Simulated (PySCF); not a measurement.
# C4H9NO2: one change and its effect

System: C4H9NO2.
Method of run 1: GIAO PBE0/def2-SVP NMR shielding, non-relativistic, gas phase (PySCF 2.14.0).

The geometry comes from this level: PBE0-D3(BJ)/def2-SVP. Text and figures count atoms from 1; the logs count them from 0 in places.

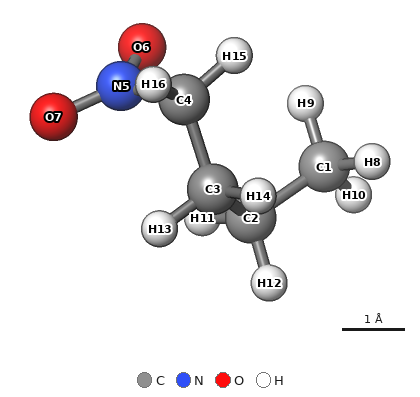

The structure (ball-and-stick view, seen at a tilt; atoms are numbered from 1 in the order of the input).

The input, run 1:
```
{"job": {"kind": "nmr", "xc": "PBE0", "basis": "def2-SVP", "pop": true}, "charge": 0, "multiplicity": 1}
C     -1.694782     0.437975     0.612854
C     -0.831089    -0.791414     0.373613
C      0.100868    -0.688431    -0.830888
C      1.055175     0.495254    -0.799222
N      1.907431     0.424416     0.425680
O      1.670618     1.207686     1.317064
O      2.751458    -0.440560     0.452204
H     -2.252510     0.722685    -0.294644
H     -1.088694     1.301067     0.927350
H     -2.430959     0.253390     1.408995
H     -0.234571    -1.003893     1.277863
H     -1.470191    -1.677671     0.228902
H      0.698617    -1.608712    -0.924374
H     -0.487582    -0.597804    -1.759594
H      0.538483     1.460936    -0.758205
H      1.746179     0.469970    -1.651770
```

The first line tells a small driver script what to run in PySCF; the rest is the geometry in Å.

Command:
```bash
OMP_NUM_THREADS=1 python <driver script> task.json out
```

Hardware: 1 CPU thread, shared host.

Output (run 1):
```
coarse grid: 13160 points
cycle   1  E = -361.9700158539  dE =  1.091e+00  |g| = 1.153e+00  |ddm| = 4.089e+00
cycle   2  E = -361.5014271063  dE =  4.686e-01  |g| = 2.030e+00  |ddm| = 2.370e+00
cycle   3  E = -362.2178691789  dE = -7.164e-01  |g| = 9.914e-02  |ddm| = 1.548e+00
cycle   4  E = -362.2193107743  dE = -1.442e-03  |g| = 6.671e-02  |ddm| = 1.543e-01
cycle   5  E = -362.2203664242  dE = -1.056e-03  |g| = 1.239e-02  |ddm| = 6.929e-02
cycle   6  E = -362.2203842775  dE = -1.785e-05  |g| = 8.836e-03  |ddm| = 1.626e-02
cycle   7  E = -362.2203989666  dE = -1.469e-05  |g| = 1.986e-03  |ddm| = 7.944e-03
cycle   8  E = -362.2203997320  dE = -7.654e-07  |g| = 3.549e-04  |ddm| = 2.081e-03
final grid: 126592 points
cycle   9  E = -362.2816601007  dE = -3.012e-05  |g| = 1.290e-02  |ddm| = 4.669e-02
cycle  10  E = -362.2816084087  dE =  5.169e-05  |g| = 2.119e-02  |ddm| = 2.731e-02
cycle  11  E = -362.2816934647  dE = -8.506e-05  |g| = 2.008e-03  |ddm| = 1.673e-02
cycle  12  E = -362.2816942976  dE = -8.329e-07  |g| = 5.344e-04  |ddm| = 1.994e-03
cycle  13  E = -362.2816943319  dE = -3.427e-08  |g| = 3.443e-04  |ddm| = 6.735e-04
cycle  14  E = -362.2816943550  dE = -2.318e-08  |g| = 4.476e-05  |ddm| = 3.069e-04
cycle  15  E = -362.2816943555  dE = -4.547e-10  |g| = 1.002e-05  |ddm| = 6.126e-05
converged SCF energy = -362.2816943555

GIAO shielding tensors (ppm)
atom      isotropic    diamagn.    paramagn.     s11        s22        s33       span
  0 C      182.920     246.078     -63.158    170.496    183.694    194.571     24.075
  1 C      176.119     246.129     -70.010    167.868    176.769    183.719     15.851
  2 C      164.912     246.391     -81.479    159.783    163.234    171.718     11.935
  3 C      123.007     249.609    -126.602     87.872     98.615    182.535     94.663
  4 N     -121.610     322.969    -444.580   -245.678   -194.521     75.367    321.045
  5 O     -302.599     392.153    -694.751   -694.404   -386.312    172.920    867.324
  6 O     -274.138     392.493    -666.631   -641.586   -388.632    207.804    849.390
  7 H       30.944      30.328       0.616     27.051     28.791     36.989      9.939
  8 H       29.925      31.472      -1.547     24.873     29.211     35.692     10.819
  9 H       30.396      28.392       2.005     26.090     27.619     37.481     11.391
 10 H       30.249      32.184      -1.935     26.376     28.970     35.403      9.027
 11 H       30.080      29.632       0.448     24.567     28.841     36.832     12.265
 12 H       29.250      30.423      -1.173     24.718     27.342     35.690     10.971
 13 H       30.119      30.836      -0.716     26.106     28.470     35.782      9.677
 14 H       27.302      32.265      -4.963     26.016     26.663     29.227      3.211
 15 H       27.548      28.987      -1.439     25.217     26.550     30.879      5.662
```

Run 2 used a changed input.

The two runs side by side:

| quantity | run 1 | run 2 |
| --- | --- | --- |
| outcome | converged | converged |
| total energy (hartree) | −362.281694 | −361.660616 |
| HOMO (eV) | −8.39 | −8.57 |
| LUMO (eV) | −1.54 | −1.89 |
| dipole moment (D) | 3.52 | 3.86 |
| shielding of C1 (ppm) | 182.9 | 180.7 |
| shielding of C3 (ppm) | 164.9 | 161.7 |
| shielding of C4 (ppm) | 123.0 | 111.3 |
| shielding of N5 (ppm) | −121.6 | −173.4 |
| shielding of O6 (ppm) | −302.6 | −452.4 |
| shielding of O7 (ppm) | −274.1 | −423.5 |
| shielding of H11 (ppm) | 30.2 | 31.6 |
| SCF iterations | 15 | 15 |
| basis functions | 143 | 81 |
| wall time (shared host) | 22 s | 11 s |

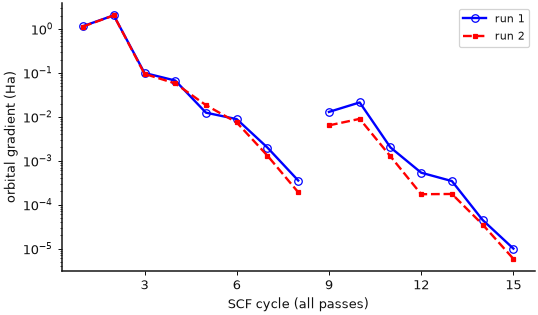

Convergence of the two runs: orbital gradient against the SCF cycle. A break in a curve parts two SCF passes (coarse and final grid). Run 1 takes 15 cycles in all, and run 2 takes 15.

Which change of the input explains these differences?

The change (lines with − go, lines with + come):
```diff
-"basis": "def2-SVP"
+"basis": "pcSseg-0"
```

The total energy of run 2 is 389.7 kcal/mol higher, which measures the change of settings and not a stability. The HOMO goes from −8.39 to −8.57 eV. The LUMO goes from −1.54 to −1.89 eV. The dipole moment goes from 3.52 to 3.86 D. Of all shieldings, the largest change is that of O6, by −149.8 ppm. The number of SCF iterations is the same. The basis functions go from 143 to 81.

Output (run 2):
```
coarse grid: 13160 points
cycle   1  E = -361.4581022438  dE =  1.183e+00  |g| = 1.130e+00  |ddm| = 3.954e+00
cycle   2  E = -360.9885962000  dE =  4.695e-01  |g| = 2.025e+00  |ddm| = 2.977e+00
cycle   3  E = -361.7168425259  dE = -7.282e-01  |g| = 9.466e-02  |ddm| = 1.822e+00
cycle   4  E = -361.7179951939  dE = -1.153e-03  |g| = 5.744e-02  |ddm| = 1.327e-01
cycle   5  E = -361.7187158498  dE = -7.207e-04  |g| = 1.837e-02  |ddm| = 6.533e-02
cycle   6  E = -361.7187706348  dE = -5.479e-05  |g| = 7.416e-03  |ddm| = 2.085e-02
cycle   7  E = -361.7187811722  dE = -1.054e-05  |g| = 1.302e-03  |ddm| = 7.147e-03
cycle   8  E = -361.7187814807  dE = -3.085e-07  |g| = 1.919e-04  |ddm| = 1.754e-03
final grid: 126592 points
cycle   9  E = -361.6606071916  dE = -3.565e-05  |g| = 6.371e-03  |ddm| = 3.814e-02
cycle  10  E = -361.6605997202  dE =  7.471e-06  |g| = 8.965e-03  |ddm| = 1.520e-02
cycle  11  E = -361.6606161271  dE = -1.641e-05  |g| = 1.261e-03  |ddm| = 8.889e-03
cycle  12  E = -361.6606164320  dE = -3.048e-07  |g| = 1.730e-04  |ddm| = 1.234e-03
cycle  13  E = -361.6606164331  dE = -1.090e-09  |g| = 1.753e-04  |ddm| = 3.514e-04
cycle  14  E = -361.6606164389  dE = -5.875e-09  |g| = 3.528e-05  |ddm| = 1.793e-04
cycle  15  E = -361.6606164392  dE = -2.508e-10  |g| = 5.866e-06  |ddm| = 4.664e-05
converged SCF energy = -361.6606164392

GIAO shielding tensors (ppm)
atom      isotropic    diamagn.    paramagn.     s11        s22        s33       span
  0 C      180.660     245.318     -64.658    166.744    181.211    194.025     27.281
  1 C      175.235     242.486     -67.251    165.234    176.442    184.029     18.795
  2 C      161.676     241.571     -79.895    154.647    159.977    170.406     15.759
  3 C      111.332     242.166    -130.834     72.473     79.245    182.278    109.804
  4 N     -173.412     329.468    -502.880   -330.157   -262.823     72.745    402.903
  5 O     -452.381     385.814    -838.196   -957.284   -559.205    159.345   1116.628
  6 O     -423.496     387.272    -810.768   -903.592   -561.372    194.476   1098.068
  7 H       32.141      28.559       3.582     28.196     29.866     38.362     10.166
  8 H       31.220      27.224       3.995     26.177     30.662     36.819     10.642
  9 H       31.627      28.555       3.073     27.135     28.718     39.029     11.894
 10 H       31.638      28.656       2.981     27.431     30.476     37.006      9.575
 11 H       31.427      30.317       1.110     25.578     30.003     38.699     13.121
 12 H       30.237      29.018       1.220     25.539     28.686     36.487     10.948
 13 H       31.350      29.602       1.748     26.815     29.811     37.424     10.609
 14 H       28.111      27.234       0.878     26.248     27.533     30.554      4.306
 15 H       28.183      29.128      -0.945     24.695     27.665     32.190      7.496
```

Hardware used for the timed runs behind this: one thread of Arm Neoverse N1. The machines were shared with other jobs.
